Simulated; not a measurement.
MoSe

Input file:

```
crystal:
  lattice:
    - [0.0, 3.0378342939, 3.0378342939]
    - [3.0378342939, 0.0, 3.0378342939]
    - [6.0756685878, 6.0756685878, 0.0]
  atoms:
    - { symbol: Mo, position: [1.0, 0.0, 0.0], spin: 2.0 }
    - { symbol: Se, position: [0.25, 0.25, 0.125] }
    - { symbol: Mo, position: [1.0, 0.0, 0.5], spin: -2.0 }
    - { symbol: Se, position: [0.25, 0.25, 0.625] }
basis:
  ecutwfc: 420
kpoints:
  mp_grid: { grid: [12, 12, 6] }
hamiltonian:
  xc: pbe
  hubbard: { sites: [{ species: Mo, l: d, u_eff: 4.38 }] }
scf:
  occupations: { method: gaussian, width: 0.1 }
output:
  forces: true
  stress: true
  eigenvalues: true
  populations: true
  write_density: true
  write_potential: true
  elf: true
  volumetric_format: npy
magnetization:
  spin_polarized: true
```

Command:

```sh
dft run input.yaml --threads 1 --pin off --max-ram 2560MiB --backend cpu --events-out ev --progress --plain --runs-dir out
```

Below, planes, directions and counts refer to the cell of the magnetic structure (a = 4.30 Å, b = 4.30 Å, c = 21.05 Å, α = 90.00°, β = 90.00°, γ = 120.00°).

Space group F-43m (the run itself found R3m); started from the zinc blende prototype, which need not be the ambient phase; not relaxed (largest force 0.4 eV/Å); computed pressure about 3 GPa in this cell; the SCF solution may not be the lowest one; Hubbard U of 4.38 eV on Mo d only; the program warned that another magnetic order may lie lower; spin-polarised.

Method: DFT PBE+U, scalar-relativistic, plane waves, PAW.

In a PAW calculation such maps are meaningful between the atoms, not at the nuclei.

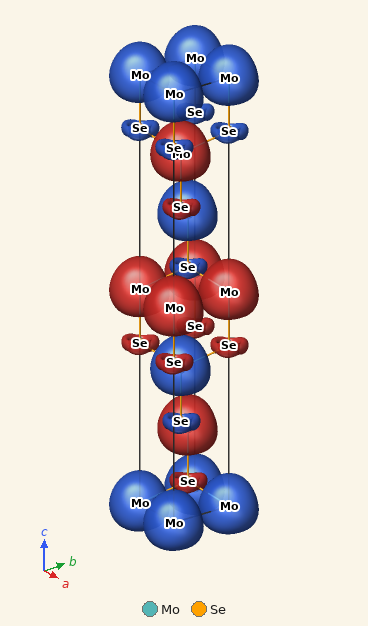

Figure 1. Isosurfaces of the spin density at +0.06 (blue) and −0.06 e/Å³ (red), seen slightly off an axis. Sticks mark near contacts.

Describe the spin distribution.

The largest spin moments sit on Mo: +2.9 μB (×3) and −2.9 μB (×3) in one cell of 12 atoms, with smaller moments on Se (±0.19 μB): antiferromagnetic in this solution, which needn't be the ground state, with some nearest magnetic neighbours parallel and some opposed. The cell of the calculation (4 atoms) carries 0.0 μB of net spin moment.

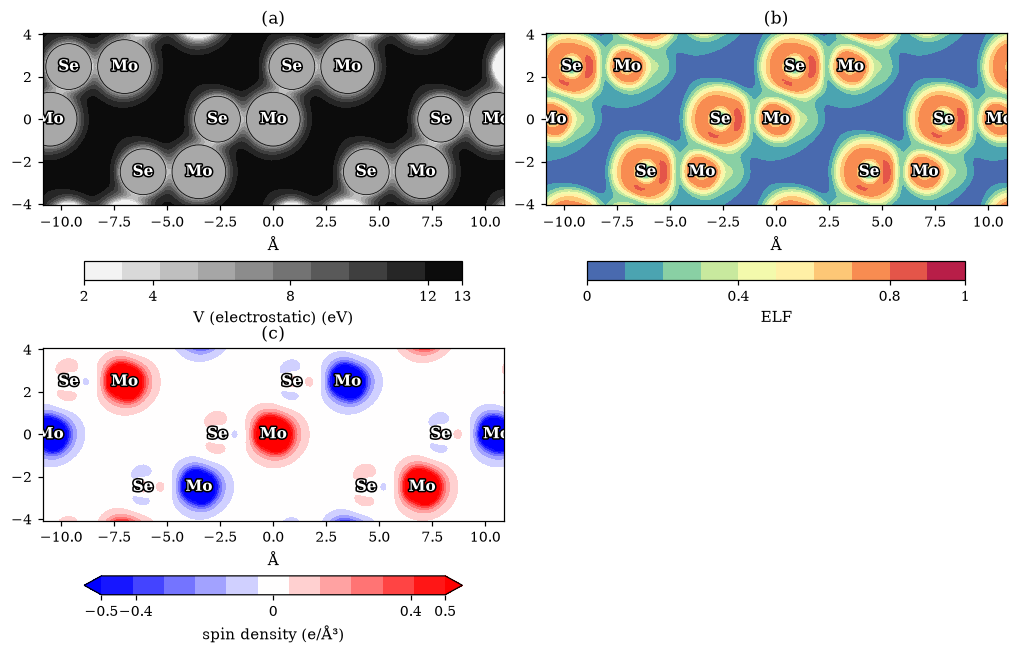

Figure 2. (a) electrostatic potential (local pseudopotential plus Hartree) felt by an electron; (b) electron localisation function; (c) magnetisation density (up minus down) on the (110) plane of the cell of the magnetic structure. Grey discs cover the atomic cores in the potential map.

Read the bonding off the picture.

Atoms in the plane: Mo and Se. Mo–Se (2.63 Å): the ELF is about 0.45 at the midpoint. The features right at Mo lie inside the PAW spheres, where the map follows smoothed inner orbitals and isn't to be read closely.

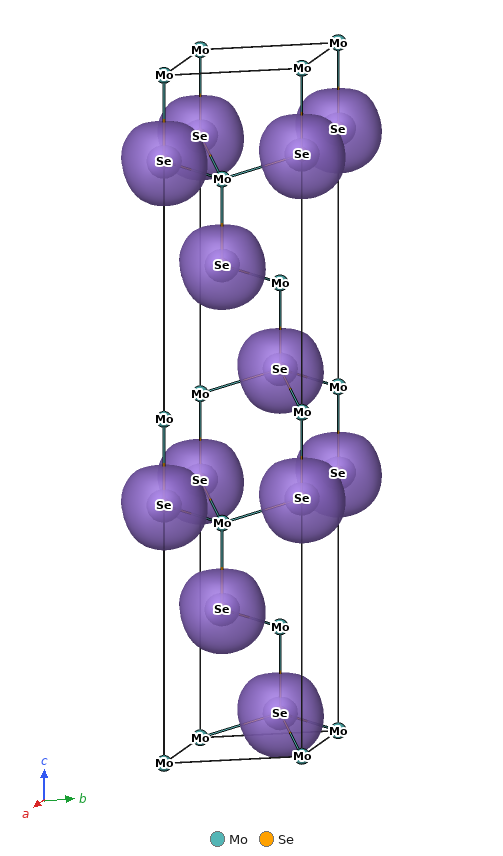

Figure 3. Isosurface of the electron localisation function at 0.6 (purple), seen slightly off an axis. Core shells and regions of very low density are left out. Sticks mark near contacts.

Describe the localisation domains.

The ELF exceeds this value in six regions wrapped around Se (the valence shell of each), counted in one cell of 12 atoms. Regions shared between cells count once.

Cost: a run of the PBE+U single point behind this (4 atoms in its input) took 33 s of wall time on one thread of Intel Xeon 6975P-C (Granite Rapids), with a peak memory of 0.96 GiB. The host was shared with other jobs. The program was a development build.
